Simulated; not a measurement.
# What Al6Si (built on the sites of a database entry of SiB6) distorts into

Which phase does Al6Si (built on the sites of a database entry of SiB6) fall into along its unstable mode, and how much energy does it gain?

Method: DFT PBEsol, scalar-relativistic, plane waves, PAW.

The structure was built from a prototype and need not be the compound's stable phase.

## 1. The structure

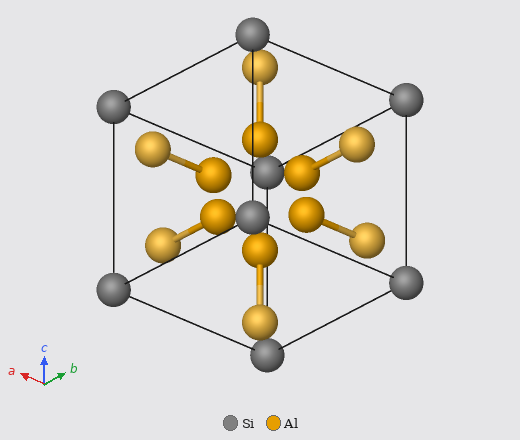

Start, viewed from a free direction; silicon grey, aluminium orange. Some periodic images of atoms are drawn too.

## 2. Zone-centre response

The cell comes from relaxations at this level that are not shown. The zone centre is the only wavevector solved here; it holds the modes that light can see, as far as symmetry allows. No field response is asked, since the mesh shows no gap.

Input file input.yaml:

```yaml
crystal:
  lattice:
    - [6.1489135354, 0.0, 0.0]
    - [0.0, 6.1489135354, 0.0]
    - [0.0, 0.0, 6.1489135354]
  atoms:
    - { symbol: Si, position: [0.0, 0.0, 0.0] }
    - { symbol: Al, position: [0.1974385139, 0.5, 0.5] }
    - { symbol: Al, position: [0.5, 0.1974385139, 0.5] }
    - { symbol: Al, position: [0.8025614861, 0.5, 0.5] }
    - { symbol: Al, position: [0.5, 0.8025614861, 0.5] }
    - { symbol: Al, position: [0.5, 0.5, 0.1974385139] }
    - { symbol: Al, position: [0.5, 0.5, 0.8025614861] }
kpoints:
  mp_grid: { grid: [6, 6, 6] }
hamiltonian:
  xc: pbesol
scf:
  occupations: { method: methfessel_paxton, width: 0.15 }
output:
  eigenvalues: true
phonons:
  method: dfpt
```

Run with:

```
dft run input.yaml --threads 8 --pin off --max-ram 14336MiB --backend cpu --events-out ev --progress --plain --runs-dir out
```

Numbers of over 12 decimals in the logs are rounded to 6 here.

The program printed:

```text
zone centre: on kpoints.mp_grid the ground state, and the responses unless they are solved on pairs of k-points, stand on 64 of the mesh's 216 k-points, reduced under 4 symmetry operations, with k and −k counted as one. Each operation leaves every solved displacement unchanged or reverses it
Engine: dft, aarch64-unknown-linux-gnu
Pseudopotentials: kind: paw
Pseudopotential: Si, paw, valence charge 4, recommended cutoff 420 eV (normal), Si.paw
Pseudopotential: Al, paw, valence charge 3, recommended cutoff 420 eV (normal), Al.paw
Functional definition: PBEsol
  exchange = pbesol_x
  correlation = pbesol_c
Crystal: 7 atoms, lattice volume = 232.485 Å³
Basis set: ecut = 420 eV, 4553 PW (Γ), exchange–correlation on 90×90×90 points (8 copies of the dense FFT grid, shifted against one another)
Bands: 18, of which v1, the nominal top of the filled ones, is band 11 counted from 1 (10 counted from 0)
Symmetry: 48 space group operations
k-points: 64 of 216 (irreducible under 4 space group operations, time reversal used)
Non-local potential: Si, projectors of the file, l = 0: 2, l = 1: 2, l = 2: 2
Non-local potential: Al, projectors of the file, l = 0: 2, l = 1: 2, l = 2: 1
PAW form: soft (Blöchl's): semilocal exchange-correlation on the pseudo side does not see the compensation charge
PAW frozen core: Si, regenerated for the run's functional, and the local potential with it (the file was generated under x = pbe(κ = 0.804, μ = 0.219515), c = pbe(β = 0.066725))
PAW frozen core: Al, regenerated for the run's functional, and the local potential with it (the file was generated under x = pbe(κ = 0.804, μ = 0.219515), c = pbe(β = 0.066725))
PAW one-centre angular grid: Si, 110 points (default); XC on 64 Gauss nodes
PAW one-centre angular grid: Al, 110 points (default); XC on 64 Gauss nodes
Initial density: superposition of atomic densities (neutral atoms: chi_scale 0, normalization atom), corrected by the library's trained network
Initial wavefunctions: pseudopotential atomic-orbital guess
Functional: x = pbesol(κ = 0.804, μ = 0.123457), c = pbesol(β = 0.046)
SCF iter   1: F=—  HF=-3760.556670 eV  |F-HF|=—  |Δ(HF+E_count)|=         —  Δρ=1.06e-2  dr2=1.71e0  ethr=1.77e-3  ⟨swp⟩=7.5  Hψ=7407  notcnv=0
preconditioner: auto → Resta (q_TF=auto, 1.842 Å⁻¹)  ε∞=5.9  [insulator: Δε(μ)=0.137 eV  Ē_g=5.137 eV  σ=0.150 eV  W_gap=0.65  n_scr=26 (ndim 8)  ℏωp=11.4 eV  f_vac=0.000  D(μ)=3.51/eV (n_scr^D=18)  ε∞_Penn≈5.9]
SCF iter   2: F=—  HF=-3760.406562 eV  |F-HF|=—  |Δ(HF+E_count)|=   1.50e-1  S|Δr|=    0.00e0  Δρ=3.64e-3  dr2=1.28e-1  ethr=1.77e-3  ⟨swp⟩=1.2  Hψ=1683  notcnv=0
preconditioner: auto → Kerker (q_TF=auto, 1.842 Å⁻¹)  [metal: Δε(μ)=0.080 eV  Ē_g=5.097 eV  σ=0.150 eV  W_gap=0.40  n_scr=26 (ndim 8)  ℏωp=11.4 eV  f_vac=0.000  D(μ)=6.92/eV (n_scr^D=56)]
SCF iter   3: F=—  HF=-3760.392421 eV  |F-HF|=—  |Δ(HF+E_count)|=   1.41e-2  S|Δr|=    0.00e0  Δρ=1.43e-3  dr2=8.57e-3  ethr=5.81e-4  ⟨swp⟩=1.0  Hψ=1125  notcnv=0
SCF iter   4: F=—  HF=-3760.392031 eV  |F-HF|=—  |Δ(HF+E_count)|=   3.90e-4  S|Δr|=    0.00e0  Δρ=3.95e-4  dr2=1.40e-3  ethr=3.89e-5  ⟨swp⟩=2.3  Hψ=1734  notcnv=0
SCF iter   5: F=—  HF=-3760.392087 eV  |F-HF|=—  |Δ(HF+E_count)|=   5.60e-5  S|Δr|=    0.00e0  Δρ=3.26e-4  dr2=1.74e-3  ethr=6.35e-6  ⟨swp⟩=2.0  Hψ=1578  notcnv=0
SCF iter   6: F=—  HF=-3760.391981 eV  |F-HF|=—  |Δ(HF+E_count)|=   1.06e-4  S|Δr|=    0.00e0  Δρ=1.12e-4  dr2=2.09e-4  ethr=6.35e-6  ⟨swp⟩=1.0  Hψ=1133  notcnv=0
SCF iter   7: F=—  HF=-3760.391968 eV  |F-HF|=—  |Δ(HF+E_count)|=   1.29e-5  S|Δr|=    0.00e0  Δρ=2.90e-5  dr2=1.36e-5  ethr=9.52e-7  ⟨swp⟩=1.0  Hψ=1134  notcnv=0
SCF iter   8: F=—  HF=-3760.391968 eV  |F-HF|=—  |Δ(HF+E_count)|=   6.09e-7  S|Δr|=    0.00e0  Δρ=4.98e-6  dr2=4.06e-7  ethr=6.16e-8  ⟨swp⟩=1.1  Hψ=1134  notcnv=0
SCF iter   9: F=—  HF=-3760.391963 eV  |F-HF|=—  |Δ(HF+E_count)|=   5.39e-6  S|Δr|=    0.00e0  Δρ=5.19e-7  dr2=1.94e-9  ethr=1.85e-9  ⟨swp⟩=1.8  Hψ=1435  notcnv=0
SCF iter  10: F=—  HF=-3760.391963 eV  |F-HF|=—  |Δ(HF+E_count)|=   1.19e-9  S|Δr|=    0.00e0  Δρ=1.41e-7  dr2=1.24e-10  ethr=8.82e-12  ⟨swp⟩=2.1  Hψ=1850  notcnv=0
SCF iter  11: F=-3760.391963 eV  HF=-3760.391963 eV  |F-HF|=0.00e0  |Δ(HF+E_count)|=  1.32e-11  S|Δr|=    0.00e0  Δρ=2.96e-8  dr2=3.62e-12  ethr=1.00e-12  ⟨swp⟩=8.1  Hψ=5683  notcnv=0
SCF 1 converged in 11 iterations: F = -3760.391963 eV  dr2 = 3.62e-12
  greatest PAW one-centre occupation: 0.762 electrons in one spin orbital (limit 2), on the Si atom at site 0 (counted from 0), in its partial waves of l = 0
DFPT response loops at Γ: preconditioner auto → Kerker (q_TF=auto, 1.842 Å⁻¹) (partly filled bands, converged f_vac=0.000); β = 1.00, the filter's whole step (`scf.mixing.beta` (0.50) is not read by the response loops under this deck's `scf.mixing.preconditioner`; to damp them name `kerker` or `kerker_dos`, under which they read `scf.mixing.beta`, and type it under 1.00, their step now; both keys bind the ground state too); Broyden in place of MSR1
SCF converged after 11 iterations
Stability not checked: this state was not tested for a lower state beside it, because cold or Methfessel-Paxton smearing, or corrected tetrahedra, fill the levels in a way that the test cannot read (fill_not_monotonic; see scf.lower_state_search)
Free energy (F): -3760.391963 eV
Harris-Foulkes:  -3760.391963 eV  (|F-HF|=0.00e0)
Internal energy: -3760.385059 eV  (E = F + TS)
E sigma→0 (E₀):  -3760.390237 eV
Entropy (-TS):   -0.006904 eV (-0.986 meV/atom)
Fermi energy:    1.624658 eV
--- Per-component energies (eV) ---
  E_band       = -38.679469
  E_kinetic    = 157.771626
  E_local      = -203.023227  (includes V_loc(G=0)·N_el)
  E_nonlocal   = 92.758217
  E_hartree    = 70.648590
  E_xc         = -277.394235
  E_vxc        = -203.462970  (∫ρ·V_xc dr)
  E_paw        = -3227.104372  (= ΣΔE_a)
  E_vpaw       = -24.020292  (= ΣTr[D̂ρ^β])
  E_aug_tail   = -0.000007  (compensation charges beyond the density's cutoff)
  E_ewald      = -374.188047
  E_core_change = 0.146395  (= ΣΔE_core)
  E_smearing   = -0.006904  (= −TS)
  E_closure    = 0.000000  (closes the sum)
  Σ components = -3760.391963   (vs F -3760.391963, Δ=0.00e0)
--- Band table (eV; the first three rows and the last of 64) ---
  k-point 0: bands = [... 7 lower, -0.9496, 1.6768, 1.6768, 1.6768, 2.0752, 2.0752, 2.0752, 3.5808, ... 3 higher]
  k-point 1: bands = [... 7 lower, -0.6479, 1.3005, 1.3005, 1.7601, 2.0958, 2.2001, 2.2001, 3.3428, ... 3 higher]
  k-point 2: bands = [... 7 lower, 0.4181, 0.8205, 0.8205, 1.9034, 2.1388, 2.3419, 2.3419, 2.9912, ... 3 higher]
  k-point 63: bands = [... 7 lower, -0.2609, 1.5305, 1.5305, 1.5305, 2.6012, 2.6012, 2.6012, 3.8853, ... 3 higher]
--- Phonons (Γ-DFPT): 3 representative perturbations + reference, on 64 of 216 k-points (Σ response iterations 10) ---
  k mesh reduced under 4 symmetry operations, with k and −k counted as one. Each operation leaves every solved displacement unchanged or reverses it
  ASR residual: 2.265e-5 → 0.000e0 eV/Å²; symmetrization residual: 3.762e-7 eV/Å²
  ASR residual per site (eV/Å²): 1.33e-5 2.27e-5 2.27e-5 2.27e-5 2.27e-5 2.27e-5 2.27e-5
  Γ frequencies (cm⁻¹): -143.06 -143.06 -143.06 -69.61 -69.61 -69.61 0.00 0.00 0.00 165.43 165.43 165.43 232.02 232.02 232.02 304.93 304.93 304.93 445.68 445.68 553.47
  non-analytic LO–TO correction: not included (Born effective charges unavailable; polar crystals: no LO–TO splitting at Γ)
```

Elapsed: 12 s, on 8 threads of Arm Neoverse V2, shared host; peak memory 1.4 GiB; 89 s of CPU time.

The column dr2 measures how far the density is from self-consistency, as an energy; F and HF (Harris–Foulkes) agree once it is small.

Numbers from this step:

- volume per atom: 33.21 Å³
- gap on the k-mesh: 0 eV
- sum-rule residual before enforcement: 2.27e-5 eV/Å²
- point group: m-3m
- highest optical mode at the zone centre (no LO-TO term): 553.5 cm⁻¹
- lowest optical zone-centre mode: -143.1 cm⁻¹

Patterns of degenerate modes are one choice out of their space. The modes at Γ (shares of kinetic energy by element, %) (negative means imaginary):

```
mode  frequency (cm⁻¹)  symmetry  Si %  Al %
   1            -143.1       T1u    85    15
   2            -143.1       T1u    85    15
   3            -143.1       T1u    85    15
   4             -69.6       T1g     0   100
   5             -69.6       T1g     0   100
   6             -69.6       T1g     0   100
   7               0.0  acoustic    15    85
   8               0.0  acoustic    15    85
   9               0.0  acoustic    15    85
  10             165.4       T2u     0   100
  11             165.4       T2u     0   100
  12             165.4       T2u     0   100
  13             232.0       T2g     0   100
  14             232.0       T2g     0   100
  15             232.0       T2g     0   100
  16             304.9       T1u     0   100
  17             304.9       T1u     0   100
  18             304.9       T1u     0   100
  19             445.7        Eg     0   100
  20             445.7        Eg     0   100
  21             553.5       A1g     0   100
```

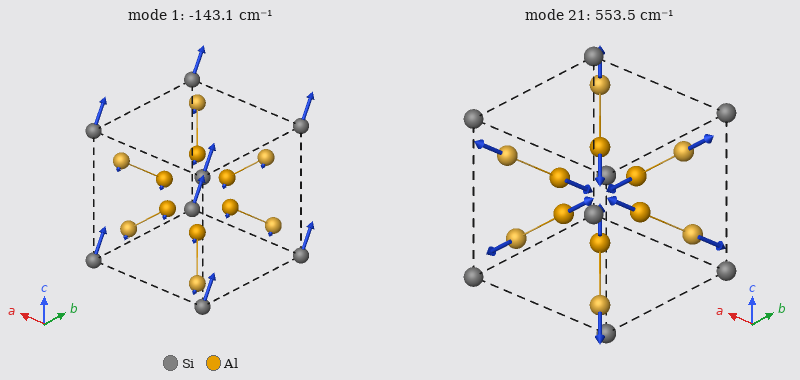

Displacement patterns of modes 1 and 21 at Γ; arrows are exaggerated. Some periodic images of atoms are drawn too.

Before it was imposed, the acoustic sum rule was missed by 2.3e-5 eV/Å². Small misses are needed for a sound result but don't prove that mesh and cutoff are converged. The lowest optical mode is imaginary, 143.1i cm⁻¹, so the energy falls along it.

## 3. The mode frozen in, largest atomic shift 0 Å

The mode followed lies at Γ with frequency 69.6i cm⁻¹ and is 3-fold degenerate, one of the unstable modes though not the softest. At small amplitude the distorted cell has space group no. 12 by a symmetry search on the positions. The undistorted cell that holds it gives the zero of energy on the same k mesh.

input.yaml, as its differences from that of step 2:

```diff
@@ -20,4 +20,4 @@
 output:
+  forces: true
+  stress: true
   eigenvalues: true
-phonons:
-  method: dfpt
```

The program printed:

```text
[...]
Crystal: 7 atoms, lattice volume = 232.485 Å³
Basis set: ecut = 420 eV, 4553 PW (Γ), exchange–correlation on 90×90×90 points (8 copies of the dense FFT grid, shifted against one another)
Bands: 18, of which v1, the nominal top of the filled ones, is band 11 counted from 1 (10 counted from 0)
Symmetry: 48 space group operations
[...]
k-points: 20 of 216
[...]
k-point 0: bands = [... 7 lower, -0.9496, 1.6768, 1.6768, 1.6768, 2.0752, 2.0752, 2.0752, 3.5808, ... 3 higher]
  k-point 1: bands = [... 7 lower, -0.6479, 1.3005, 1.3005, 1.7601, 2.0958, 2.2001, 2.2001, 3.3428, ... 3 higher]
  k-point 2: bands = [... 7 lower, 0.4181, 0.8205, 0.8205, 1.9034, 2.1388, 2.3419, 2.3419, 2.9912, ... 3 higher]
  k-point 19: bands = [... 7 lower, -0.2609, 1.5305, 1.5305, 1.5305, 2.6012, 2.6012, 2.6012, 3.8853, ... 3 higher]
[key lines of the parts left out:]
SCF converged after 9 iterations
Free energy (F): -3760.391963 eV
Fermi energy:    1.624661 eV
P = ⅓ Tr σ = 0.0001 GPa (0.001 kbar)
```

Run time: 0.76 s. Hardware: 8 threads; peak memory 0.62 GiB; 4.8 s of CPU time.

Numbers from this step:

| Item | Value |
| --- | --- |
| pressure | 1.04e-4 GPa |
| energy from the undistorted cell | 0 meV/atom |

The run ends at a pressure of 0.00 GPa, with forces up to 3.4e-4 eV/Å.

## 4. The mode frozen in, largest atomic shift 0.6 Å

The atoms are moved along the unstable eigenvector, the largest shift by 0.6 Å, with the cell fixed.

input.yaml, the sections that differ from step 3:

```yaml
crystal:
  lattice:
    - [6.1489135354, 0.0, 0.0]
    - [0.0, 6.1489135354, 0.0]
    - [0.0, 0.0, 6.1489135354]
  atoms:
    - { symbol: Si, position: [0.0, 0.0, 0.0] }
    - { symbol: Al, position: [0.1974385139, 0.4310017833, 0.5689982167] }
    - { symbol: Al, position: [0.5689982167, 0.1974385139, 0.5] }
    - { symbol: Al, position: [0.8025614861, 0.5689982167, 0.4310017833] }
    - { symbol: Al, position: [0.4310017833, 0.8025614861, 0.5] }
    - { symbol: Al, position: [0.4310017833, 0.5, 0.1974385139] }
    - { symbol: Al, position: [0.5689982167, 0.5, 0.8025614861] }
# kpoints, hamiltonian, scf, output: as in step 3
```

The program printed:

```text
[...]
Crystal: 7 atoms, lattice volume = 232.485 Å³
Basis set: ecut = 420 eV, 4553 PW (Γ), exchange–correlation on 90×90×90 points (8 copies of the dense FFT grid, shifted against one another)
Bands: 18, of which v1, the nominal top of the filled ones, is band 11 counted from 1 (10 counted from 0)
Symmetry: 4 space group operations
[...]
k-points: 68 of 216
[...]
k-point 0: bands = [... 7 lower, -0.5241, 1.6556, 1.8260, 1.8891, 1.9512, 2.1668, 2.2891, 3.3207, ... 3 higher]
  k-point 1: bands = [... 7 lower, -0.3252, 1.2942, 1.3757, 1.8973, 2.1277, 2.3442, 2.3689, 3.2926, ... 3 higher]
  k-point 2: bands = [... 7 lower, 0.6532, 0.7589, 0.9043, 2.1436, 2.2032, 2.5233, 2.5621, 2.8817, ... 3 higher]
  k-point 67: bands = [... 7 lower, -0.1213, 1.8709, 2.0978, 2.1900, 2.8824, 2.9089, 2.9179, 3.5798, ... 3 higher]
[key lines of the parts left out:]
SCF converged after 8 iterations
Free energy (F): -3760.580216 eV
Fermi energy:    1.817574 eV
P = ⅓ Tr σ = -3.8822 GPa (-38.822 kbar)
```

Wall time 1.8 s (8 threads); peak memory 0.75 GiB.

This step gave:

```
pressure                         : -3.882 GPa
energy from the undistorted cell : -27.00 meV/atom
```

The energy, extrapolated to zero smearing, is -27.00 meV/atom against the undistorted cell.

The run ends at a pressure of -3.88 GPa, with forces up to 0.51 eV/Å.

## 5. Energy along the mode, all amplitudes (two of the runs are shown above)

An imaginary frequency means negative curvature, so the energy should fall and then rise again as anharmonic terms take over.

Numbers from this step:

| Quantity | Value |
| --- | --- |
| depth at the lowest point sampled | 27.00 meV/atom |
| largest atomic shift at that point | 0.6 Å |

The energy from the parent by largest atomic shift:

```
largest atomic shift (Å)  energy from the parent (meV/atom)
                   0.000                                  0
                   0.040                             -0.214
                   0.080                             -0.842
                   0.140                              -2.45
                   0.220                              -5.51
                   0.320                              -10.2
                   0.450                              -17.5
                   0.600                              -27.0
```

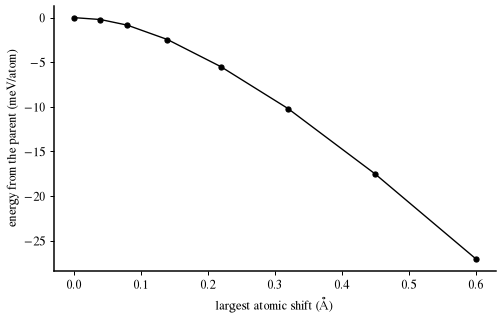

Energy from the parent against largest atomic shift.

Displacement at unit largest shift by atom:

```
atom   x (Å)   y (Å)   z (Å)   size
 Si1   0.000   0.000   0.000  0.000
 Al2   0.000  -0.707   0.707  1.000
 Al3   0.707   0.000   0.000  0.707
 Al4   0.000   0.707  -0.707  1.000
 Al5  -0.707   0.000   0.000  0.707
 Al6  -0.707   0.000   0.000  0.707
 Al7   0.707   0.000   0.000  0.707
```

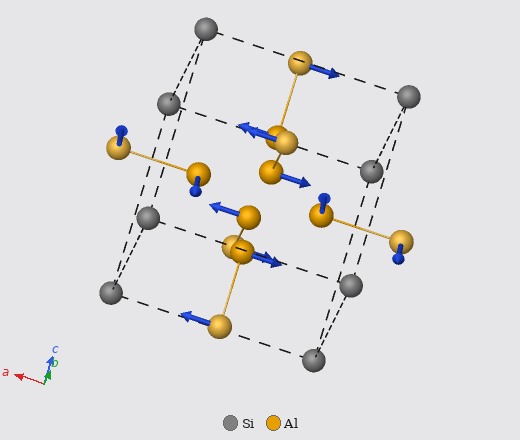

Displacement at unit largest shift as arrows, the longest 1.000 Å. Some periodic images of atoms are drawn too.

The lowest of the steps tried is the last one, at 0.6 Å, 27.0 meV/atom below the parent; the bottom of the well need not coincide with a step.

(Continued in part 2 of 3.)

[Logs are printed without paths, hosts, clocks, repeated set-up lines and the standing remarks that a program may print on its own settings, such as how far it seeks lower states.]

[Hosts, paths, dates, database ids (printed as entryN), source tags and the programs' standing remarks are cut or masked in the printed files.]
